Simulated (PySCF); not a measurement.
**C₃H₉GeN (SMILES CC(C)=[N][GeH3]): density, localisation and related maps**

```xyz
14

C    -0.9648   -1.0546    0.3551
C    -0.4084    0.3399    0.4320
C    -1.4149    1.4147    0.7179
N     0.7978    0.6569    0.2585
Ge    2.2532   -0.3559   -0.1245
H    -1.8634   -1.1630    0.9572
H    -1.2154   -1.2704   -0.6839
H    -0.2126   -1.7744    0.6751
H    -2.2297    1.3614   -0.0022
H    -1.8350    1.2659    1.7115
H    -0.9469    2.3933    0.6699
H     2.1420   -1.0035   -1.4719
H     2.5217   -1.4337    0.8863
H     3.3758    0.6231   -0.1231
```

Geometry: GFN2-xTB.

Method: PySCF 2.14.0, CAM-B3LYP/def2-SVPD, SCF density, gas phase.

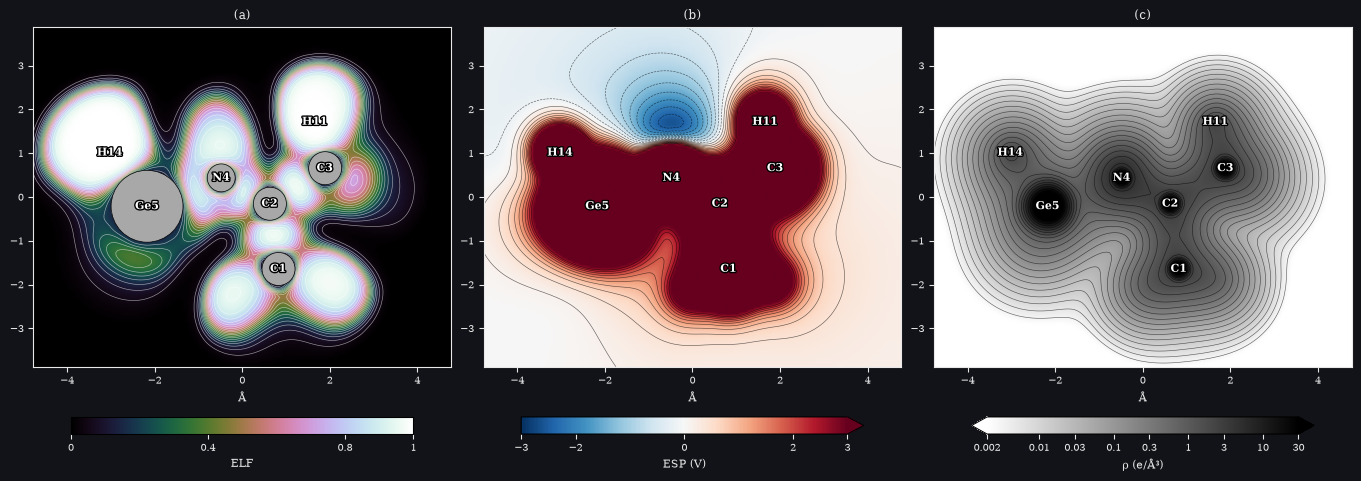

Figure 1. (a) electron localisation function; (b) electrostatic potential; (c) total electron density on the plane of atoms C1, C2 and C3. Grey discs cover the atomic cores in the ELF map.

### What does the map show?

- The plane passes through C, N, Ge and H nuclei.
- C–N (1.26 Å): ρ at the midpoint is about 2.8 e/Å³; the ELF peaks at about 0.90 between the atoms: a short, multiple covalent bond.
- C–C (1.50 Å): ρ at the midpoint is about 1.8 e/Å³; the ELF peaks at about 0.95 between the atoms, as expected for a covalent bond.
- Ge–N (1.81 Å): ρ is about 1 e/Å³ halfway; the ELF peaks at about 0.90 in the valence shell of N, 0.6 Å from its nucleus, and is about 0.50 at the midpoint.
- C–H (1.09 Å): the density is about 2 e/Å³ at the midpoint; the ELF climbs to about 1 towards the hydrogen, as it does in any bond to H (an ordinary covalent bond to hydrogen).
- Ge–H (1.49 Å): ρ is about 1.2 e/Å³ halfway; the ELF climbs to about 1 towards the hydrogen.
- The ELF also peaks beside N4, away from the bonds: lone-pair regions.
- In this plane, outside the dense part of the molecule, the potential is most negative (−2.6 V) near N4.

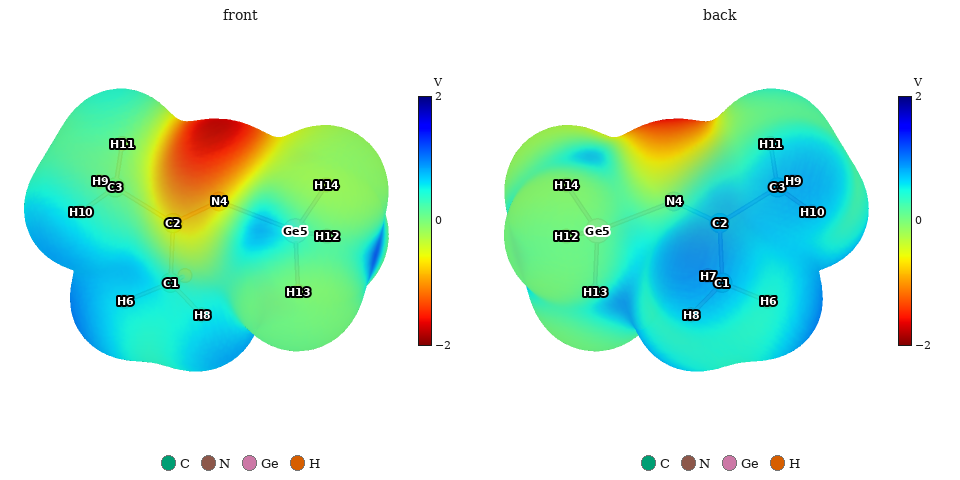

Figure 2. The molecular electrostatic potential painted on the density surface at 0.002 e/bohr³, seen from the front and from behind; red is negative and blue positive.

### Describe the electrostatic potential map.

The most negative region (about −1.7 V) lies over N4, the most positive (about +1.0 V) over Ge5, H6 and H7. N4 is a likely acceptor of a hydrogen bond.

### What dipole moment does the calculation give?

Its dipole moment is 2.11 D.

Cost: the TDDFT CAM-B3LYP/def2-SVPD run behind this (14 atoms in its input) needed 66 s on one thread of Arm Neoverse N1, with a peak memory of 0.85 GiB. The host was shared with other jobs.
